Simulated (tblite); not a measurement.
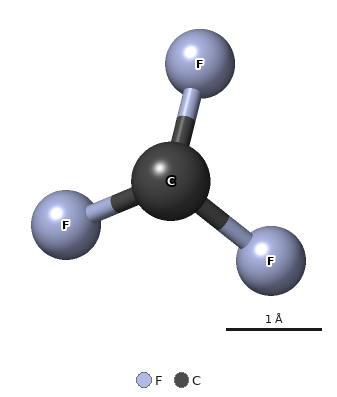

The structure (ball-and-stick view, seen on its broad side).

Run report: CF3 (charge −1), frequency calculation

The run: frequency calculation of CF3, charge −1, SMILES F[C-](F)F. Method and program: GFN2-xTB harmonic vibrations, gas phase (tblite 0.8.0).

## Input
```
{"job": {"kind": "ir", "xc": "GFN2-xTB", "basis": "xTB"}, "charge": -1, "multiplicity": 1}
F     -0.218065     1.262072    -0.176997
C      0.026462     0.004166     0.465073
F     -0.971631    -0.816861    -0.153053
F      1.204198    -0.430331    -0.226419
```

The first line tells a small driver script what to run in tblite; the rest is the geometry in Å.

Command:
```bash
OMP_NUM_THREADS=1 python <driver script> task.json out
```

## Log
```
mode    cm-1     km/mol
  1     396.1      0.51
  2     396.3      0.50
  3     535.8     10.93
  4     768.9    302.99
  5     770.0    303.28
  6     988.5     26.67
ZPE 23.062  H(298)-E 35.705  G(298)-E -43.449 kJ/mol  S 265.48 J/(mol K)
```

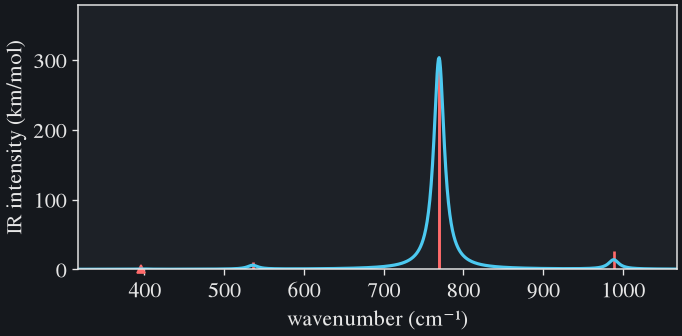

Harmonic infrared spectrum, unscaled: sticks (degenerate modes added up, dark ones marked on the axis) with a Lorentzian envelope of 16 cm⁻¹ full width, scaled to the tallest stick. 6 modes from 396 to 988 cm⁻¹, none imaginary. The strongest line is at 770 cm⁻¹ (303 km/mol). All modes, in cm⁻¹ (km/mol): 396 (0.5), 396 (0.5), 536 (10.9), 769 (303), 770 (303), 988 (27).

## Summary

- outcome: converged
- total energy: −449.4986 eV
- zero-point energy: 5.5120 kcal/mol
- hardware: 1 CPU thread, shared host
- peak memory: 0.55 GiB

Cost: the GFN2-xTB harmonic vibrations run behind this (4 atoms in its input) took 0.09 s on one thread of AMD EPYC 7B13. The machine was shared, so the time is rough.
